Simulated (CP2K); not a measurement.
# CHF3 (trifluoromethane) at Pade/SZV-MOLOPT-SR-GTH (core potential)

Aim: the energy change on altering one bond length of CHF3 (trifluoromethane) at Pade/SZV-MOLOPT-SR-GTH (core potential), from 2 runs. 

The calculation is run with CP2K 2026.2.

1 further run of the same task is left out (it didn't finish).

### Step 1. The molecule

CHF3: 5 atoms, total charge 0, spin state singlet. As SMILES, `FC(F)F`. The coordinates come from a PBE0-D4/def2-TZVP relaxation.

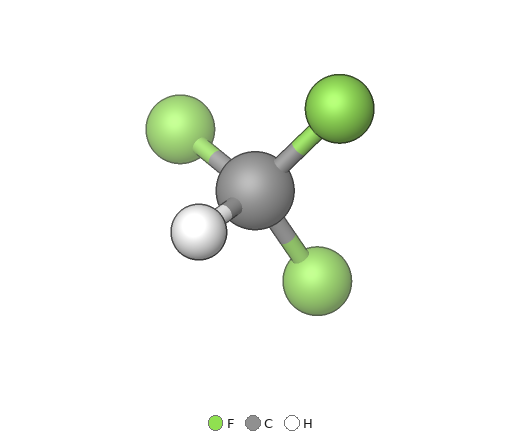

Viewed from a chosen angle; fluorine green, carbon grey, hydrogen white.

### Step 2. The energy at Pade/SZV-MOLOPT-SR-GTH (core potential)

mol.inp reads:

```
&GLOBAL
 PROJECT mol
 RUN_TYPE ENERGY
 PRINT_LEVEL MEDIUM
&END GLOBAL

&FORCE_EVAL
 METHOD QS
 &DFT
  BASIS_SET_FILE_NAME BASIS_MOLOPT
  POTENTIAL_FILE_NAME GTH_POTENTIALS
  CHARGE 0
  MULTIPLICITY 1
  # Quickstep
  &QS
   METHOD GPW
   EPS_DEFAULT 1.0E-10
  &END QS
  # real-space grids
  &MGRID
   CUTOFF 400
   REL_CUTOFF 50
   NGRIDS 4
  &END MGRID
  &POISSON
   PERIODIC NONE
   POISSON_SOLVER WAVELET
  &END POISSON
  # self-consistent field
  &SCF
   SCF_GUESS ATOMIC
   EPS_SCF 1.0E-06
   MAX_SCF 40
   &OT ON
    MINIMIZER DIIS
    PRECONDITIONER FULL_SINGLE_INVERSE
   &END OT
   &OUTER_SCF
    EPS_SCF 1.0E-06
    MAX_SCF 10
   &END OUTER_SCF
  &END SCF
  # exchange and correlation
  &XC
   &XC_FUNCTIONAL PADE
   &END XC_FUNCTIONAL
  &END XC
  &PRINT
   &MOMENTS
    PERIODIC F
    REFERENCE COM
    MAX_MOMENT 1
   &END MOMENTS
   &MO_CUBES
    NLUMO 3
    NHOMO -1
    WRITE_CUBE F
   &END MO_CUBES
   &HIRSHFELD OFF
   &END HIRSHFELD
  &END PRINT
 &END DFT
 &SUBSYS
  # vacuum box
  &CELL
   ABC [angstrom] 12.1 12.1 12.1
   PERIODIC NONE
  &END CELL
  &COORD
   UNIT bohr
   F     -1.2635654    -0.6230427     2.0393735
   C      0.0368497     0.1065050     0.0128879
   F      1.9792047    -1.4622134    -0.2975752
   F     -1.4599457    -0.0663105    -2.0020137
   H      0.7074568     2.0450805     0.2473085
  &END COORD
  &TOPOLOGY
   &CENTER_COORDINATES
   &END CENTER_COORDINATES
  &END TOPOLOGY
  &KIND F
   BASIS_SET SZV-MOLOPT-SR-GTH-q7
   POTENTIAL GTH-PADE-q7
  &END KIND
  &KIND C
   BASIS_SET SZV-MOLOPT-SR-GTH-q4
   POTENTIAL GTH-PADE-q4
  &END KIND
  &KIND H
   BASIS_SET SZV-MOLOPT-SR-GTH-q1
   POTENTIAL GTH-PADE-q1
  &END KIND
 &END SUBSYS
&END FORCE_EVAL
```

Started as:

```sh
$ OMP_NUM_THREADS=1 cp2k.psmp -i mol.inp > mol.out 2>&1
```

Log:

```text
CP2K| version string:                                       CP2K version 2026.2
[...]
 GLOBAL| Method name                                                        CP2K
[...]
 GLOBAL| Run type                                                         ENERGY
[...]
 DFT| Spin restricted Kohn-Sham (RKS) calculation                            RKS
 DFT| Multiplicity                                                             1
[...]
 DFT| Charge                                                                   0
[...]
 FUNCTIONAL| PADE:
 QS| Method:                                                                 GPW
[...]
 QS| Density cutoff [a.u.]:                                                200.0
[...]
 QS| Relative density cutoff [a.u.]:                                        25.0
[...]
                             - Atoms:                                          5
[...]
                             - Spherical basis functions:                     17
[...]
 Number of electrons:                                                         26
[...]
     1 OT DIIS     0.80E-01    2.1     0.29977242       -76.9098642352 -7.69E+01
[...]
    27 OT DIIS     0.80E-01    1.5     0.00000081       -78.6862412972 -3.43E-11
  *** SCF run converged in    27 steps ***
[...]
  Overlap energy of the core charge distribution:               0.00000058037418
  Self energy of the core charge distribution:               -204.11266114345182
  Core Hamiltonian energy:                                     58.81806086588462
  Hartree energy:                                              82.37326804587863
  Exchange-correlation energy:                                -15.76490964589265
  Total energy:                                               -78.68624129720703
[...]
                     Mulliken Population Analysis
 #  Atom  Element  Kind  Atomic population                           Net charge
       1     F        1          7.263068                             -0.263068
       2     C        2          3.414718                              0.585282
       3     F        1          7.263014                             -0.263014
       4     F        1          7.263053                             -0.263053
       5     H        3          0.796147                              0.203853
 # Total charge                             26.000000                  0.000000
[...]
  Dipole moment [Debye]
    X=  0.6283236E+00 Y=  0.1815296E+01 Z=  0.2194952E+00  Total=      1.9334597
[...]
 HOMO - LUMO gap [eV] :   12.163285
 ENERGY| Total FORCE_EVAL ( QS ) energy [hartree]            -78.686241297207033
[...]
```

Wall time 43 s (1 thread of Arm Neoverse V1, shared host); peak memory 1.1 GiB.

### Step 3. The distorted shape, same level

molecule.xyz reads:

```xyz
5

F     -1.094483    -1.560688     0.930334
C     -0.406333    -1.174628    -0.142036
F      0.621517    -2.004758    -0.306326
F     -1.198403    -1.266078    -1.208276
H      0.374370     1.082210     0.130870
```

gas.inp reads:

```
&FORCE_EVAL
  METHOD Quickstep
  &DFT
    BASIS_SET_FILE_NAME BASIS_MOLOPT
    POTENTIAL_FILE_NAME GTH_POTENTIALS
    &QS
      METHOD GPW
      EPS_DEFAULT 1.0E-10
    &END QS
    &MGRID
      CUTOFF 400
      REL_CUTOFF 50
      NGRIDS 4
    &END MGRID
    &POISSON
      PERIODIC NONE
      POISSON_SOLVER WAVELET
    &END POISSON
    &SCF
      SCF_GUESS ATOMIC
      EPS_SCF 1.0E-06
      MAX_SCF 30
      &OT
        MINIMIZER DIIS
        PRECONDITIONER FULL_ALL
      &END OT
      &OUTER_SCF
        EPS_SCF 1.0E-06
        MAX_SCF 5
      &END OUTER_SCF
    &END SCF
    &XC
      &XC_FUNCTIONAL PADE
      &END XC_FUNCTIONAL
    &END XC
    &PRINT
      &MOMENTS
        PERIODIC F
        REFERENCE COM
        MAX_MOMENT 1
      &END MOMENTS
      &MO_CUBES
        NLUMO 5
        NHOMO -1
        WRITE_CUBE F
      &END MO_CUBES
      &HIRSHFELD OFF
      &END HIRSHFELD
    &END PRINT
  &END DFT
  &SUBSYS
    &CELL
      ABC 13.1 13.1 13.1
      PERIODIC NONE
    &END CELL
    &TOPOLOGY
      COORD_FILE_NAME molecule.xyz
      COORD_FILE_FORMAT XYZ
      &CENTER_COORDINATES
      &END CENTER_COORDINATES
    &END TOPOLOGY
    &KIND F
      BASIS_SET SZV-MOLOPT-SR-GTH-q7
      POTENTIAL GTH-PADE-q7
    &END KIND
    &KIND C
      BASIS_SET SZV-MOLOPT-SR-GTH-q4
      POTENTIAL GTH-PADE-q4
    &END KIND
    &KIND H
      BASIS_SET SZV-MOLOPT-SR-GTH-q1
      POTENTIAL GTH-PADE-q1
    &END KIND
  &END SUBSYS
&END FORCE_EVAL

&GLOBAL
  PROJECT_NAME gas
  RUN_TYPE ENERGY
  PRINT_LEVEL MEDIUM
&END GLOBAL
```

Started as:

```sh
$ OMP_NUM_THREADS=1 cp2k.psmp -i gas.inp > gas.out 2>&1
```

Log:

```text
CP2K| version string:                                       CP2K version 2026.2
[...]
 GLOBAL| Method name                                                        CP2K
[...]
 GLOBAL| Run type                                                         ENERGY
[...]
 DFT| Spin restricted Kohn-Sham (RKS) calculation                            RKS
 DFT| Multiplicity                                                             1
[...]
 DFT| Charge                                                                   0
[...]
 FUNCTIONAL| PADE:
 QS| Method:                                                                 GPW
[...]
 QS| Density cutoff [a.u.]:                                                200.0
[...]
 QS| Relative density cutoff [a.u.]:                                        25.0
[...]
                             - Atoms:                                          5
[...]
                             - Spherical basis functions:                     17
[...]
 Number of electrons:                                                         26
[...]
     1 OT DIIS     0.15E+00    2.4     0.36984720       -76.5269897741 -7.65E+01
[...]
    29 OT DIIS     0.15E+00    1.7     0.00000090       -78.4712203842 -1.22E-11
  *** SCF run converged in    29 steps ***
[...]
  Overlap energy of the core charge distribution:               0.00000003280102
  Self energy of the core charge distribution:               -204.11266114345182
  Core Hamiltonian energy:                                     58.69375723989086
  Hartree energy:                                              82.57552921464359
  Exchange-correlation energy:                                -15.62784572811767
  Total energy:                                               -78.47122038423402
[...]
                     Mulliken Population Analysis
 #  Atom  Element  Kind  Atomic population                           Net charge
       1     F        1          7.258173                             -0.258173
       2     C        2          3.378484                              0.621516
       3     F        1          7.258204                             -0.258204
       4     F        1          7.258219                             -0.258219
       5     H        3          0.846920                              0.153080
 # Total charge                             26.000000                  0.000000
[...]
  Dipole moment [Debye]
    X=  0.7786635E+00 Y=  0.2251009E+01 Z=  0.2724834E+00  Total=      2.3974165
[...]
 HOMO - LUMO gap [eV] :    2.330391
 ENERGY| Total FORCE_EVAL ( QS ) energy [hartree]            -78.471220384234016
[...]
```

Wall time 54 s (1 thread of Arm Neoverse V1, shared host); peak memory 1.3 GiB.

### Step 4. Summary of results

At Pade/SZV-MOLOPT-SR-GTH (core potential):

| quantity | value |
| --- | --- |
| first shape: total energy | -78.68624 Eh |
| first shape: dipole moment | 1.93 D |
| first shape: HOMO energy | -9.61 eV |
| first shape: LUMO energy | 2.56 eV |
| first shape: HOMO–LUMO gap | 12.16 eV |
| distorted shape: total energy | -78.47122 Eh |
| distorted shape: dipole moment | 2.40 D |
| distorted shape: HOMO energy | -5.91 eV |
| distorted shape: LUMO energy | -3.58 eV |
| distorted shape: HOMO–LUMO gap | 2.33 eV |
| energy change with the C2–H5 bond stretched from 1.093 to 2.404 Å | 5.851 eV |

What this shows: One bond (distorted shape) is far stretched, which a spin-restricted single reference describes badly; a broken-symmetry solution may lie lower. With the C2–H5 bond stretched from 1.093 to 2.404 Å the energy rises by 5.85 eV (135 kcal/mol). The first shape isn't relaxed at this level, so the change isn't measured from a minimum. A restricted reference can't describe the breaking bond well at this length. The minimal basis adds a large error of its own.
